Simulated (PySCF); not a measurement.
**C$_{5}$H$_{12}$OP$_{2}$: NMR shielding calculation**

- system: C$_{5}$H$_{12}$OP$_{2}$
- method: GIAO PBE0/pcSseg-1 NMR shielding, non-relativistic, gas phase (PySCF 2.14.0)

The geometry comes from this level: PBE0-D3(BJ)/def2-SVP. It belongs to a series of runs on one base structure; here: cPr replaced by CH2COCH3. Figures and captions count atoms from 1; the log counts them from 0 in places.

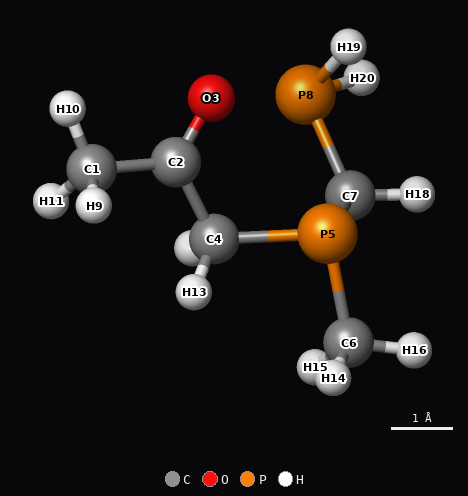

Figure 1. The input geometry (ball-and-stick view, seen at a tilt; atoms are numbered from 1 in the order of the input). Bond lengths as drawn: C–C 1.51 Å, C–H 1.10 to 1.11 Å, C–O 1.21 Å, C–P 1.85 to 1.87 Å and H–P 1.43 Å.

Input
```
{"job": {"kind": "nmr", "xc": "PBE0", "basis": "pcSseg-1"}, "charge": 0, "multiplicity": 1}
C     -2.873215     0.668043     1.224039
C     -1.387483     0.458626     1.097065
O     -0.616758     0.784680     1.969263
C     -0.887671    -0.175244    -0.181416
P      0.738738    -1.057244     0.071334
C      0.773935    -1.989018    -1.530644
C      1.949081     0.277278    -0.385651
P      1.867537     1.839948     0.640618
H     -3.377883    -0.310363     1.281294
H     -3.093396     1.246564     2.129670
H     -3.272317     1.183355     0.336472
H     -0.789460     0.627650    -0.936858
H     -1.629269    -0.885883    -0.581297
H      0.030962    -2.800900    -1.499629
H      0.572920    -1.351915    -2.407603
H      1.764895    -2.452303    -1.652005
H      1.784689     0.583370    -1.434112
H      2.948101    -0.182787    -0.327013
H      2.249765     1.276148     1.892374
H      3.196067     2.274691     0.323895
```

The first line tells a small driver script what to run in PySCF; the rest is the geometry in Å.

Hardware: 1 CPU thread, shared host.

Command:
```bash
OMP_NUM_THREADS=1 python <driver script> task.json out
```

What the program printed
```
coarse grid: 17208 points
cycle   1  E = -954.8317235249  dE =  6.951e-01  |g| = 8.232e-01  |ddm| = 3.998e+00
cycle   2  E = -954.4321446417  dE =  3.996e-01  |g| = 1.645e+00  |ddm| = 2.620e+00
cycle   3  E = -954.9665429451  dE = -5.344e-01  |g| = 1.977e-01  |ddm| = 2.057e+00
cycle   4  E = -954.9749013543  dE = -8.358e-03  |g| = 6.071e-02  |ddm| = 1.976e-01
cycle   5  E = -954.9757526451  dE = -8.513e-04  |g| = 1.253e-02  |ddm| = 7.036e-02
cycle   6  E = -954.9757907230  dE = -3.808e-05  |g| = 4.796e-03  |ddm| = 2.007e-02
cycle   7  E = -954.9757958185  dE = -5.096e-06  |g| = 1.262e-03  |ddm| = 5.353e-03
final grid: 155568 points
cycle   8  E = -955.0355261919  dE = -1.912e-05  |g| = 1.402e-02  |ddm| = 3.840e-02
cycle   9  E = -955.0354293698  dE =  9.682e-05  |g| = 2.645e-02  |ddm| = 3.094e-02
cycle  10  E = -955.0355652749  dE = -1.359e-04  |g| = 2.939e-03  |ddm| = 2.251e-02
cycle  11  E = -955.0355670896  dE = -1.815e-06  |g| = 2.303e-04  |ddm| = 2.486e-03
cycle  12  E = -955.0355671015  dE = -1.189e-08  |g| = 1.333e-04  |ddm| = 5.580e-04
cycle  13  E = -955.0355671063  dE = -4.827e-09  |g| = 3.146e-05  |ddm| = 1.776e-04
cycle  14  E = -955.0355671065  dE = -2.487e-10  |g| = 9.353e-06  |ddm| = 4.709e-05
```

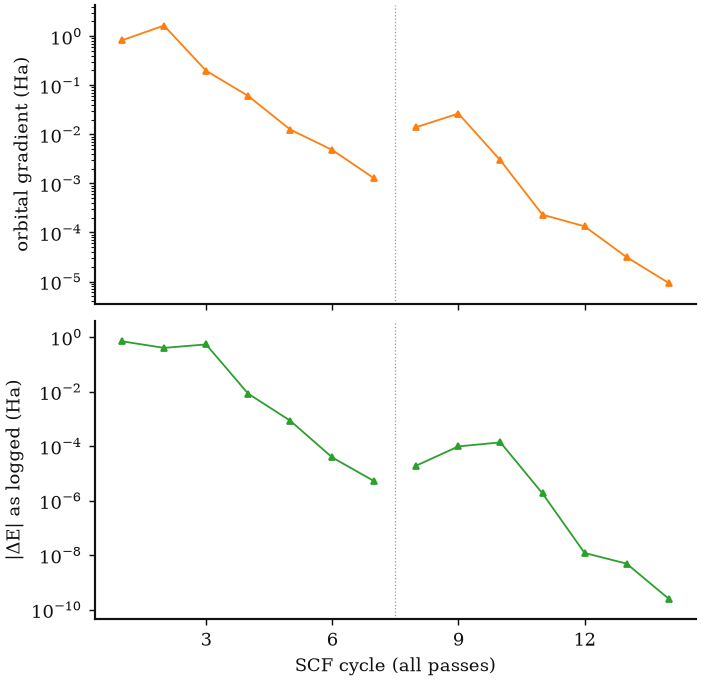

Figure 2. Convergence of the self-consistent field: orbital gradient and size of the energy change against the SCF cycle. The dotted line marks the change from a coarse to the final integration grid. The first 7 cycles use a coarse grid, the final grid takes over at cycle 8, and the field converges after 14 cycles in all.

```
converged SCF energy = -955.0355671065

GIAO shielding tensors (ppm)
atom      isotropic    diamagn.    paramagn.     s11        s22        s33       span
  0 C      151.924     250.973     -99.049    130.615    134.412    190.745     60.129
  1 C      -25.300     249.817    -275.118   -109.279    -68.102    101.480    210.759
  2 O     -351.564     403.787    -755.351   -926.587   -437.475    309.372   1235.959
  3 C      136.973     260.102    -123.129    108.842    125.256    176.822     67.979
  4 P      375.326     967.274    -591.948    355.146    372.752    398.082     42.936
  5 C      166.463     254.209     -87.746    151.370    163.057    184.961     33.592
  6 C      164.509     258.270     -93.761    150.999    157.829    184.700     33.701
  7 P      482.241     965.307    -483.066    435.984    472.925    537.816    101.832
  8 H       29.178      28.161       1.017     26.094     28.515     32.926      6.832
  9 H       29.287      27.046       2.241     25.634     27.493     34.734      9.101
 10 H       29.000      28.642       0.358     25.835     28.927     32.238      6.404
 11 H       29.183      34.314      -5.131     26.346     28.917     32.285      5.939
 12 H       28.969      35.123      -6.154     24.070     28.663     34.175     10.105
 13 H       30.366      30.939      -0.573     25.798     27.293     38.007     12.209
 14 H       30.399      32.090      -1.691     26.598     28.613     35.985      9.387
 15 H       30.254      30.278      -0.023     25.724     27.643     37.397     11.673
 16 H       30.795      33.778      -2.983     25.850     30.514     36.020     10.170
 17 H       29.218      32.327      -3.109     22.507     29.157     35.990     13.483
 18 H       27.914      29.079      -1.164     23.363     25.989     34.390     11.027
 19 H       28.001      28.460      -0.459     22.693     25.754     35.556     12.863
```

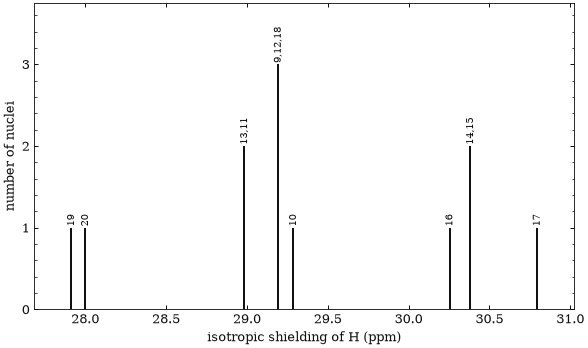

Figure 3. Isotropic shieldings of the hydrogen nuclei in this fixed geometry, labelled by atom number; shielding grows to the right, so chemical shift grows to the left. The least shielded is H19 (27.9 ppm), the most shielded H17 (30.8 ppm).

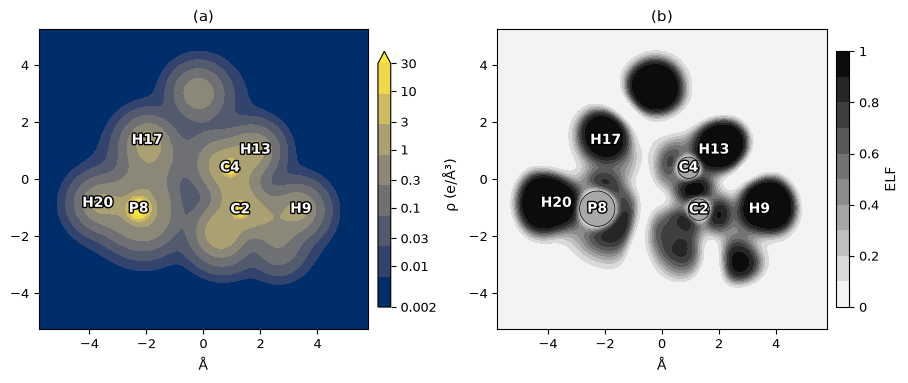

Figure 4. (a) electron density; (b) ELF on the plane of atoms C2, C4 and H13. Grey discs, where drawn, cover atomic cores. Atoms in the plane: C, P and H. C–C (1.51 Å): ρ is about 1.7 e/Å³ halfway; the ELF peaks at about 0.95 between the atoms, which marks a shared electron pair. P–H (1.43 Å): ρ at the midpoint is about 1 e/Å³; the ELF climbs to about 1 towards the hydrogen.

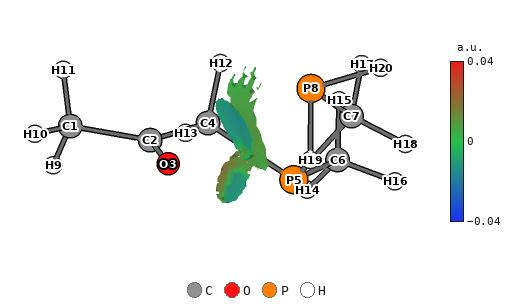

Figure 5. Non-covalent interaction (NCI) plot: the surface where the reduced density gradient is 0.5, for densities under 0.05 a.u., coloured by sign(λ₂)ρ; seen from the side.

Summary

| quantity | value |
| --- | --- |
| outcome | converged |
| total energy | −955.035567 hartree |
| HOMO | −6.66 eV |
| LUMO | −0.49 eV |
| dipole moment | 3.48 D |
| isotropic shielding, C | −25.3 to 166.5 ppm |
| isotropic shielding, O | −351.6 ppm |
| isotropic shielding, P | 375.3 to 482.2 ppm |
| isotropic shielding, H | 27.9 to 30.8 ppm |
| wall time | 59 s |
| peak memory | 0.98 GiB |

Hardware: one thread of Arm Neoverse V1. The machine was shared with other jobs.
